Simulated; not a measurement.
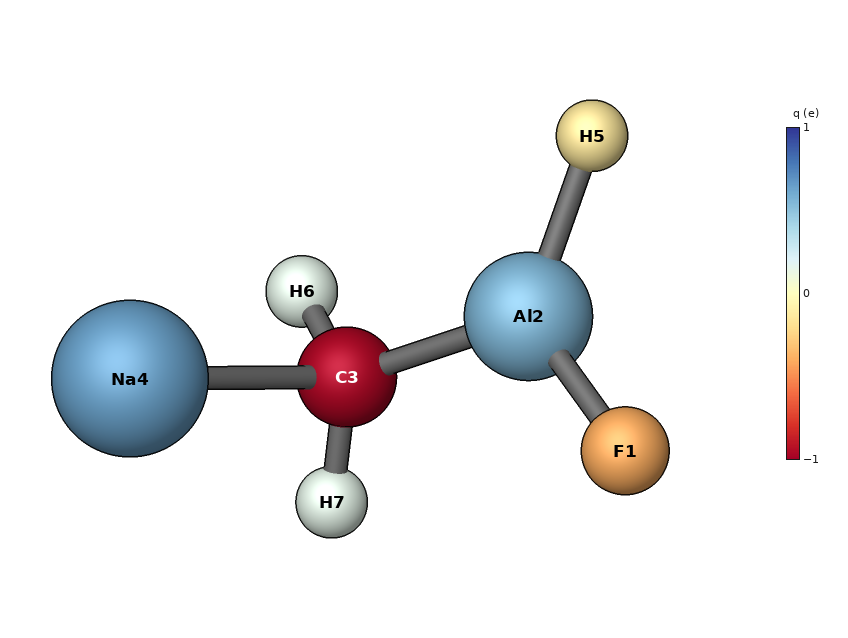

Atoms are coloured by their Mulliken charges. The geometry was computed by an optimisation with PBE0-D4/def2-TZVP. No frequency run is at hand to confirm it as a minimum. Level of theory: RKS PBE0-D4/def2-TZVP.

Give the Mulliken charges atom by atom.

```
atom  value (e)
  F1      −0.40
 Al2       0.55
  C3      −0.95
 Na4       0.63
  H5      −0.13
  H6       0.15
  H7       0.15
```

Mulliken values depend strongly on the basis set and can even reverse the polarity of a bond.

The PBE0-D4/def2-TZVP run behind this (7 atoms in its input) took 36 s (wall time) on 2 threads of Arm Neoverse V1. The host was shared, so the time is rough. The program was a development build.
